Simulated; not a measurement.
## Vibrations at N_O in ZnO (P6_3mc)

Aim: the vibrational modes that N_O brings to ZnO (P6_3mc) at charge −1. Model: a cell of 72 host atoms with 1 O taken out and 1 N put in, relaxed beforehand.

Method: plane-wave PAW DFT, PBE; finite-displacement force constants among the atoms nearest to a defect, the others at rest; PAW set soft_1.

### 1. Starting point

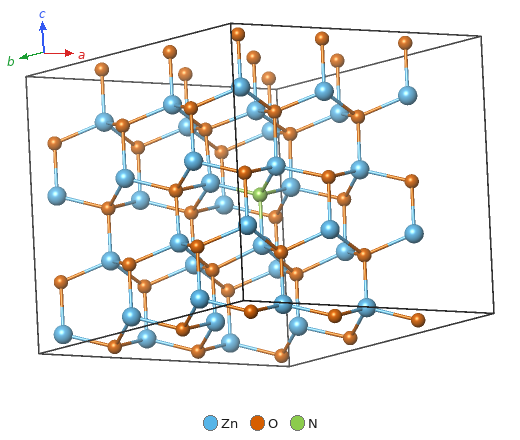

The cell as given, from a free direction (zinc blue, oxygen orange, nitrogen green). Some periodic images of atoms are drawn too.

The cell holds 72 atoms: 36 Zn, 35 O and 1 N. Cell: a = 9.840 Å, b = 9.840 Å, c = 10.588 Å, α = 90.0°, β = 90.0°, γ = 120.0°. It derives from ZnO (space group P6_3mc). Nearest the centre at fractional (0.556, 0.444, 0.440): N36 at 0.00 Å, Zn38 at 1.92 Å, Zn62 at 1.92 Å, Zn30 at 1.92 Å, Zn33 at 1.93 Å, Zn37 at 3.22 Å, O39 at 3.28 Å, O63 at 3.28 Å. The cell carries charge −1.

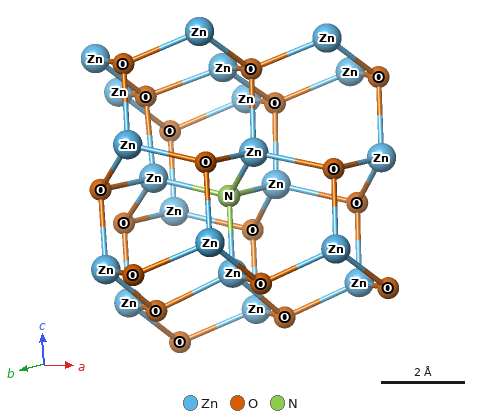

The atoms within 5 Å of the centre.

The cell's shortest repeat is 9.8 Å.

### 2. Vibrational modes, charge −1

Displacing only the atoms next to the defect is far cheaper than the whole cell and serves for modes that stay there; each atom costs up to six self-consistent solves.

The 5 atoms nearest to the defect's light atom are displaced in turn, the others stay at rest.

File phon.qm1/input.yaml:

```yaml
crystal:
  lattice:
    - [9.83988876, 0.0, 0.0]
    - [-4.91994438, 8.52159363, 0.0]
    - [0.0, 0.0, 10.58793678]
  atoms:
    - { symbol: Zn, position: [0.22465072923, 0.11222797591, 0.25169280577] }
    - { symbol: Zn, position: [0.11113643091, 0.22216200104, 0.00163897565] }
    - { symbol: O, position: [0.11110558351, 0.22214583017, 0.19059174296] }
    - { symbol: O, position: [0.22010359613, 0.1082445701, 0.44008863466] }
    - { symbol: Zn, position: [0.22214704921, 0.11109677664, 0.75012986804] }
    - { symbol: Zn, position: [0.11307744923, 0.22313213246, 0.49919318309] }
    - { symbol: O, position: [0.11064007487, 0.22191565821, 0.68950116092] }
    - { symbol: O, position: [0.22100691357, 0.11060731387, 0.93968391418] }
    - { symbol: Zn, position: [0.22465100197, 0.44560897482, 0.25169185857] }
    - { symbol: Zn, position: [0.11085069324, 0.55501611723, 0.00158331813] }
    - { symbol: O, position: [0.11101575162, 0.55534305427, 0.19021432865] }
    - { symbol: O, position: [0.22010191818, 0.44504556205, 0.44008749354] }
    - { symbol: Zn, position: [0.22214398076, 0.4442398318, 0.75013426682] }
    - { symbol: Zn, position: [0.11124863266, 0.5558020535, 0.5010080206] }
    - { symbol: O, position: [0.11130375123, 0.55591867322, 0.69074527486] }
    - { symbol: O, position: [0.22100585361, 0.44358893879, 0.93968731194] }
    - { symbol: Zn, position: [0.22218957048, 0.77768888714, 0.2509408037] }
    - { symbol: Zn, position: [0.1108510139, 0.88902560529, 0.00158217405] }
    - { symbol: O, position: [0.11101541687, 0.88886011885, 0.19021342211] }
    - { symbol: O, position: [0.22219234583, 0.77769027444, 0.44002572513] }
    - { symbol: Zn, position: [0.22219172052, 0.77769159236, 0.75134359545] }
    - { symbol: Zn, position: [0.11124752038, 0.88863368946, 0.50100727533] }
    - { symbol: O, position: [0.11130361702, 0.88857581543, 0.69074499865] }
    - { symbol: O, position: [0.22218846324, 0.77768909155, 0.94077065231] }
    - { symbol: Zn, position: [0.55426763325, 0.11223120375, 0.25169319188] }
    - { symbol: Zn, position: [0.44499592778, 0.22330732838, -0.00166543471] }
    - { symbol: O, position: [0.44370176984, 0.22071472513, 0.18550592551] }
    - { symbol: O, position: [0.55483516271, 0.10824658111, 0.44008876782] }
    - { symbol: Zn, position: [0.55563925166, 0.11109759397, 0.75013227007] }
    - { symbol: Zn, position: [0.44871285617, 0.23073168154, 0.49827107956] }
    - { symbol: O, position: [0.44284500003, 0.21900023568, 0.69199388474] }
    - { symbol: O, position: [0.55628679141, 0.11060806137, 0.93968567388] }
    - { symbol: Zn, position: [0.55551931641, 0.44435196619, 0.25842695922] }
    - { symbol: Zn, position: [0.4449954824, 0.55487895281, -0.00166463093] }
    - { symbol: O, position: [0.44370201231, 0.55617333362, 0.18550560868] }
    - { symbol: "N", position: [0.55552606286, 0.44435680523, 0.44043070253] }
    - { symbol: Zn, position: [0.55552171933, 0.4443578322, 0.74431123503] }
    - { symbol: Zn, position: [0.44870951192, 0.55116264504, 0.4982753246] }
    - { symbol: O, position: [0.44284211989, 0.55703642324, 0.69199823945] }
    - { symbol: O, position: [0.5555202395, 0.44435558421, 0.93561343957] }
    - { symbol: Zn, position: [0.55426749336, 0.77522237849, 0.25169359572] }
    - { symbol: Zn, position: [0.44486146064, 0.88902688765, 0.00158458319] }
    - { symbol: O, position: [0.44453576157, 0.88886158549, 0.19021554024] }
    - { symbol: O, position: [0.55483197416, 0.77977353173, 0.44008940801] }
    - { symbol: Zn, position: [0.55563821255, 0.77773450585, 0.75013415104] }
    - { symbol: Zn, position: [0.44408236955, 0.88863499048, 0.50100644096] }
    - { symbol: O, position: [0.44396339388, 0.88857790852, 0.69074446222] }
    - { symbol: O, position: [0.5562859095, 0.77886936354, 0.93968706988] }
    - { symbol: Zn, position: [0.88885368552, 0.11101944555, 0.25204233633] }
    - { symbol: Zn, position: [0.77771293095, 0.22216331278, 0.00163745609] }
    - { symbol: O, position: [0.7777302138, 0.22214683575, 0.19059018681] }
    - { symbol: O, position: [0.88885532528, 0.11101930581, 0.4407781575] }
    - { symbol: Zn, position: [0.88885651335, 0.11102333579, 0.75015947161] }
    - { symbol: Zn, position: [0.77674788371, 0.22313336418, 0.49919440666] }
    - { symbol: O, position: [0.77796514051, 0.22191583241, 0.68950260069] }
    - { symbol: O, position: [0.88885470209, 0.11102230882, 0.93997406571] }
    - { symbol: Zn, position: [0.8876464468, 0.44560916352, 0.25169195892] }
    - { symbol: Zn, position: [0.77656755663, 0.55487835683, -0.00166362048] }
    - { symbol: O, position: [0.77915857134, 0.55617283546, 0.18550689693] }
    - { symbol: O, position: [0.89163721212, 0.44504640818, 0.44008819018] }
    - { symbol: Zn, position: [0.88878334998, 0.44424178155, 0.75013196193] }
    - { symbol: Zn, position: [0.76915114577, 0.55116642825, 0.49827106529] }
    - { symbol: O, position: [0.78087863768, 0.55703450276, 0.69199311631] }
    - { symbol: O, position: [0.88926879367, 0.4435903536, 0.93968529806] }
    - { symbol: Zn, position: [0.88764567169, 0.77522354298, 0.25169195088] }
    - { symbol: Zn, position: [0.77771287929, 0.88873896311, 0.0016364884] }
    - { symbol: O, position: [0.77773009598, 0.88877042745, 0.19058881132] }
    - { symbol: O, position: [0.89163670739, 0.77977726097, 0.44008764136] }
    - { symbol: Zn, position: [0.88878356975, 0.77773211193, 0.7501316482] }
    - { symbol: Zn, position: [0.77674399671, 0.88679579686, 0.49919554715] }
    - { symbol: O, position: [0.77796406753, 0.8892390985, 0.68950394519] }
    - { symbol: O, position: [0.88926860146, 0.77886763995, 0.93968532294] }
  host:
    repeats: [3, 3, 2]
    atoms:
      - { symbol: Zn, position: [0.66666667, 0.33333333, 0.50145862] }
      - { symbol: Zn, position: [0.33333333, 0.66666667, 0.00145862] }
      - { symbol: O, position: [0.33333333, 0.66666667, 0.38054138] }
      - { symbol: O, position: [0.66666667, 0.33333333, 0.88054138] }
total_charge: -1
basis:
  ecutwfc: 420
  xc_grid: 2
hamiltonian:
  xc: pbe
  pseudopotentials: { kind: paw, paw: { folder: soft_1 } }
kpoints:
  mp_grid: { grid: [1, 1, 1] }
scf:
  occupations: { method: fermi_dirac, width: 0.01 }
  max_iter: 60
output: {}
checkpoint:
  read: "../qm1.relax_smeared.run"
  write: "../phon.qm1.run"
  compress: false
  write_wavefunctions: false
  write_every: 100000
phonons:
  supercell: [1, 1, 1]
  displaced_sites: [29, 32, 35, 37, 61]
```

Command:

```console
$ dft run input.yaml --threads 4 --pin off --max-ram 7536MiB --backend cpu --events-out ev --progress --plain --runs-dir out
```

Numbers of over 12 decimals in the logs are rounded to 6 here.

Log:

```text
[... repeated set-up lines and file paths are left out, and long positions are rounded to six places ...]
Warning: the atoms were moved onto the symmetric positions of the space group found under crystal.symmetry.tolerance 1.0e-5 (fractional; [...]
Warning: checkpoint.read: the run can stay near the saved state's solution: 62 site(s) moved relative to the saved geometry (max |Δs| = 4.886e-6 fractional); [...]
Engine: dft, aarch64-unknown-linux-gnu
Pseudopotentials: kind: paw
Pseudopotential: Zn, paw, valence charge 12, recommended cutoff 420 eV (normal), soft_1/Zn.paw
Pseudopotential: O, paw, valence charge 6, recommended cutoff 420 eV (normal), soft_1/O.paw
Pseudopotential: N, paw, valence charge 5, recommended cutoff 420 eV (normal), soft_1/N.paw
Functional definition: PBE
  parameter kappa = 0.804
  parameter beta = 0.066725
  exchange = pbe_x(kappa = kappa, mu = beta*pi^2/3)
  correlation = pbe_c(beta = beta)
Crystal: 72 atoms, lattice volume = 887.815 Å³
Basis set: ecut = 420 eV, 17399 PW (Γ), exchange–correlation on 144×144×144 points (8 copies of the dense FFT grid, shifted against one another)
Bands: 396, of which v1, the nominal top of the filled ones, is band 324 counted from 1 (323 counted from 0)
Symmetry: 1 space group operations
k-points: 1
Non-local potential: Zn, projectors of the file, l = 0: 2, l = 1: 2, l = 2: 3, l = 3: 1
Non-local potential: O, projectors of the file, l = 0: 2, l = 1: 2, l = 2: 1
Non-local potential: N, projectors of the file, l = 0: 2, l = 1: 2, l = 2: 1
PAW form: soft (Blöchl's): semilocal exchange-correlation on the pseudo side does not see the compensation charge
PAW one-centre angular grid: Zn, 590 points (default); XC on 64 Gauss nodes
PAW one-centre angular grid: O, 110 points (default); XC on 64 Gauss nodes
PAW one-centre angular grid: N, 110 points (default); XC on 64 Gauss nodes
Initial density: read from a saved state, or passed on in memory by an earlier SCF of this step, an earlier step, the calling program or the single point that the run made first, carried with its atoms to this geometry
Initial wavefunctions: pseudopotential atomic-orbital guess
Functional: x = pbe(κ = 0.804, μ = 0.219515), c = pbe(β = 0.066725)
iter 1 solved again at ethr=5.42e-8 eV; its pass at ethr=3.10e-3 eV (dr2=3.51e-4 eV) is discarded
SCF iter   1: F=—  HF=-139731.892952 eV  |F-HF|=—  |Δ(HF+E_count)|=         —  Δρ=7.74e-6  dr2=1.81e-7  ethr=5.42e-8  ⟨swp⟩=4.0  Hψ=2886  notcnv=0
preconditioner: auto → Resta (q_TF=auto, 2.589 Å⁻¹)  ε∞=7.6  [insulator: Δε(μ)=0.235 eV  Ē_g=12.329 eV  σ=0.010 eV  W_gap=1.00  n_scr=242 (ndim 8)  ℏωp=31.7 eV  f_vac=0.043  D(μ)=0.00/eV (n_scr^D=0)  ε∞_Penn≈7.6]
SCF iter   2: F=—  HF=-139731.893847 eV  |F-HF|=—  |Δ(HF+E_count)|=   8.95e-4  Δρ=3.67e-6  dr2=5.69e-8  ethr=2.80e-11  ⟨swp⟩=3.0  Hψ=988  notcnv=0
SCF iter   3: F=—  HF=-139731.893847 eV  |F-HF|=—  |Δ(HF+E_count)|=   1.46e-9  Δρ=2.00e-6  dr2=1.92e-8  ethr=8.77e-12  ⟨swp⟩=3.0  Hψ=704  notcnv=0
SCF iter   4: F=—  HF=-139731.893847 eV  |F-HF|=—  |Δ(HF+E_count)|=   2.50e-9  Δρ=8.43e-7  dr2=5.01e-9  ethr=2.97e-12  ⟨swp⟩=2.0  Hψ=667  notcnv=0
SCF iter   5: F=—  HF=-139731.893847 eV  |F-HF|=—  |Δ(HF+E_count)|=   1.02e-9  Δρ=2.40e-7  dr2=6.99e-10  ethr=1.00e-12  ⟨swp⟩=2.0  Hψ=684  notcnv=0
SCF iter   6: F=—  HF=-139731.893847 eV  |F-HF|=—  |Δ(HF+E_count)|=  2.91e-11  Δρ=1.67e-7  dr2=2.49e-10  ethr=1.00e-12  ⟨swp⟩=1.0  Hψ=396  notcnv=0
SCF iter   7: F=-139731.893847 eV  HF=-139731.893847 eV  |F-HF|=0.00e0  |Δ(HF+E_count)|=  5.82e-11  Δρ=5.10e-8  dr2=1.90e-11  ethr=1.00e-12  ⟨swp⟩=3.0  Hψ=1408  notcnv=0
SCF 1 converged in 7 iterations: F = -139731.893847 eV  dr2 = 1.90e-11
[...]
SCF 2 converged in 10 iterations: F = -139731.893824 eV  dr2 = 5.24e-12
[...]
SCF 3 converged in 10 iterations: F = -139731.893824 eV  dr2 = 1.07e-13
[...]
SCF 10 converged in 11 iterations: F = -139731.893819 eV  dr2 = 1.16e-12
[...]
SCF 11 converged in 10 iterations: F = -139731.893819 eV  dr2 = 1.12e-13
[...]
SCF 12 converged in 11 iterations: F = -139731.893821 eV  dr2 = 1.12e-12
[...]
SCF 13 converged in 10 iterations: F = -139731.893823 eV  dr2 = 1.06e-13
[...]
SCF 14 converged in 10 iterations: F = -139731.893825 eV  dr2 = 5.12e-12
[...]
eigensolver tolerance schedule calibrated: the retry pair's looser diagonalisation under-reported the residual by θ = 0.75 (0.12/decade); [...]
[...]
eigensolver tolerance schedule calibrated: the retry pair's looser diagonalisation under-reported the residual by θ = 0.65 (0.10/decade); [...]
[...]
SCF 27 converged in 10 iterations: F = -139731.893809 eV  dr2 = 1.20e-13
[...]
SCF 28 converged in 11 iterations: F = -139731.893819 eV  dr2 = 1.16e-12
[...]
SCF 29 converged in 10 iterations: F = -139731.893819 eV  dr2 = 1.11e-13
[...]
SCF 30 converged in 11 iterations: F = -139731.893821 eV  dr2 = 1.12e-12
[...]
SCF 31 converged in 10 iterations: F = -139731.893823 eV  dr2 = 1.02e-13
SCF converged after 7 iterations
Free energy (F): -139731.893847 eV
Harris-Foulkes:  -139731.893847 eV  (|F-HF|=0.00e0)
Internal energy: -139731.893841 eV  (E = F + TS)
E sigma→0 (E₀):  -139731.893844 eV
Entropy (-TS):   -0.000006 eV (-0.000 meV/atom)
Fermi energy:    7.367920 eV
--- Per-component energies (eV) ---
  E_band       = 923.008834
  E_kinetic    = 11286.478316
  E_local      = -80772.206759  (includes V_loc(G=0)·N_el)
  E_nonlocal   = 31594.851012
  E_hartree    = 30349.099130
  E_xc         = -5357.164022
  E_vxc        = -5068.772755  (∫ρ·V_xc dr)
  E_paw        = -74242.563682  (= ΣΔE_a)
  E_vpaw       = -16815.556936  (= ΣTr[D̂ρ^β])
  E_aug_tail   = 0.017763  (compensation charges beyond the density's cutoff)
  E_ewald      = -52590.405600
  E_smearing   = -0.000006  (= −TS)
  E_closure    = -0.000000  (closes the sum)
  E_deformation_potential = -13.543335  (in the stress; not in F)
  Σ components = -139731.893847   (vs F -139731.893847, Δ=0.00e0)
--- Forces (eV/Å), atoms counted from 1 ---
  atom   1  Zn    -0.00009751    -0.00005874     0.00021706
  atom   2  Zn    -0.00009263    -0.00005347     0.00004112
  [... 27 atoms left out ...]
  atom  30  Zn    -0.00000013    -0.00008442    -0.00038805
  atom  31  O      0.00000003    -0.00006765     0.00005920
  [... 1 atom left out ...]
  atom  33  Zn     0.00000007     0.00000011     0.00117679
  [... 1 atom left out ...]
  atom  35  O      0.00030117    -0.00017388    -0.00029695
  atom  36  N      0.00000012    -0.00000002    -0.00238835
  atom  37  Zn     0.00000015    -0.00000014     0.00139984
  atom  38  Zn    -0.00007297     0.00004231    -0.00038829
  atom  39  O     -0.00005852     0.00003377     0.00005914
  [... 22 atoms left out ...]
  atom  62  Zn     0.00007254     0.00004209    -0.00038811
  atom  63  O      0.00005853     0.00003375     0.00005914
  [... 9 atoms left out ...]
  max |Σ_I F_I| component: 3.51e-5 eV/Å
--- Band table (eV) ---
  k-point 0: bands = ["-11.1049", "-10.7778", "-10.7518", "-10.6969", [... 388 left out ...] "15.4852", "15.4852", "15.6161", "15.8881"]
--- Phonons: 30 displaced members + reference (amplitude 0.0025 Å, Σ member SCF iterations 306) ---
  symmetry images taken by strict's conditions (phonons.symmetry_images: auto; settled by no image being taken that strict refuses)
  force constants formed among 5 of 72 sites (Zn 29, Zn 32, N 35, Zn 37, Zn 61); the other 67 at rest. The modes move the named sites alone.
  the frequencies, the zero-point energy and the sums are of the block with the acoustic sum rule laid on its rows. Row sums over every site: 3.2e-3 eV/Å² at the most
  transpose residual: 1.2e-4 eV/Å²
  largest component of a force at the reference: 2.4e-3 eV/Å on a named site, 1.4e-3 eV/Å on a site at rest
  frequencies among the named sites at Γ of the cell (cm⁻¹): 139.55 142.44 142.45 159.33 159.33 160.04 180.06 180.06 181.40 181.40 183.80 272.36 581.30 604.12 604.12
  unstable modes among the named sites: 0
  frequencies as built, with no sum rule (cm⁻¹): 139.52 142.45 142.45 159.33 159.33 160.04 180.06 180.06 181.40 181.40 183.79 272.36 581.30 604.12 604.12
  zero-point energy: 0.240018 eV/cell   skipped modes (ω ≤ 0): 0
  not written: the harmonic force-constant file, the file of eigenvectors (these modes' are written with the force constants), the density of states and the dispersion, which are of every site
```

The job ended after 5.4 min (4 threads of Arm Neoverse V2, shared host; peak memory 1.4 GiB; 20 min of CPU time).

Reading the cycles: dr2 is the Hartree energy of the density residual (eV), the measure of convergence; HF is the Harris–Foulkes estimate of the energy, which meets the free energy F at convergence.

Frequencies (cm⁻¹): 140, 142, 142, 159, 159, 160, 180, 180, 181, 181, 184, 272, 581, 604, 604.

The highest modes, neighbours within 0.3 cm⁻¹ together, with the atoms that hold the largest share of the mass-weighted motion:

| mode (cm⁻¹) | modes | mostly on | share |
| --- | --- | --- | --- |
| 604 | 2 | N36 | 0.91 |
| 581 | 1 | N36 | 0.90 |
| 272 | 1 | 4 Zn atoms | 1.00 |
| 184 | 1 | 4 Zn atoms | 1.00 |
| 181 | 2 | 3 Zn atoms | 1.00 |
| 180 | 2 | 4 Zn atoms | 1.00 |
| 160 | 1 | 3 Zn atoms | 1.00 |
| 159 | 2 | 4 Zn atoms | 1.00 |

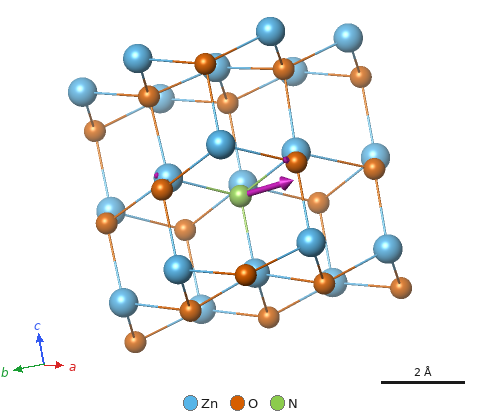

Displacements in the mode at 604 cm⁻¹; arrows are exaggerated.

The same force constants with one atom's mass changed (harmonic; one of equivalent atoms and modes; a selection: the three modes with most weight on each atom were tried, and rows pass where the shift fits the atom's share).

| atom | mass (u) | new mass (u) | mode (cm⁻¹) | with the new mass (cm⁻¹) | old over new |
| --- | --- | --- | --- | --- | --- |
| N36 | 14.007 | 15.000 | 604 | 586 | 1.031 |
| N36 | 14.007 | 15.000 | 581 | 564 | 1.031 |

### 3. Results

* atoms displaced: 5
* highest modes: 604 (2 modes), 581, 272, 184 cm⁻¹
* highest mode lies on: N36, share 0.91

In words: The highest mode among the displaced atoms lies at 604 cm⁻¹, with a share of 0.91 on N36. More than 3 % above the host's highest zone-centre mode (518 cm⁻¹, from a linear-response run of the host's unit cell, which may be at another functional or a lower cutoff, so it is good to some per cent) lie 604 cm⁻¹ (2 modes, N36), 581 cm⁻¹ (N36). A mode above the host's spectrum can't spread into the crystal, and holding atoms can only lower the highest mode, so that one is local unless the host has higher modes off the zone centre. In the relaxed cell the nearest neighbours of N36 are Zn38 at 1.92 Å, Zn62 at 1.92 Å and Zn30 at 1.92 Å. Limits: harmonic modes at zero temperature, the far atoms held, one cell of 72 atoms sampled at the zone centre, and PBE's own bond lengths, which move frequencies by a few per cent.

[Logs are printed without paths, hosts, clocks, repeated set-up lines and the standing remarks that a program may print on its own settings, such as how far it seeks lower states.]

[Hosts, paths, dates, database ids (printed as entryN), source tags and the programs' standing remarks are cut or masked in the printed files.]

[For some hosts the program warned that the k-mesh of the response run may be too coarse for force constants and the static dielectric constant; such warnings are not shown here.]
